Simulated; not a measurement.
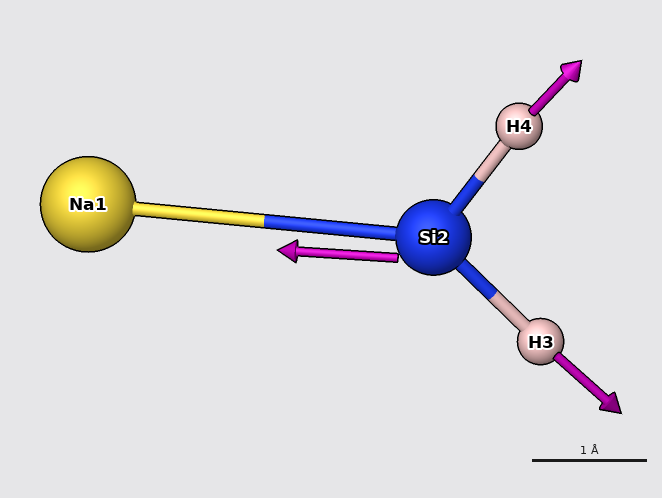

Arrows show the forces on the atoms, 0.3 Å of arrow for 1 eV/Å; forces under a tenth of the largest aren't drawn. The species has charge +1 and is a spin singlet. Level of theory: r2SCAN-D4/def2-TZVPP.

**On which atom is the force largest, and how large is it?**

On Si2: 3.62 eV/Å.

**Along which bond is the force strongest?**

Si2–H3, now 1.376 Å: the forces push its atoms apart, so a first step downhill lengthens it.

List the force components in the frame of the picture (x right, y up, z towards the viewer), in eV/Å.

```
atom     Fx     Fy     Fz
 Na1   0.16  −0.06   0.08
 Si2  −3.57   0.23  −0.56
  H3   1.94  −1.73  −0.66
  H4   1.47   1.55   1.14
```

The r2SCAN-D4/def2-TZVPP run behind this (4 atoms in its input) needed 1.1 s (wall time) on 4 threads (processor not recorded). The program was a development build.
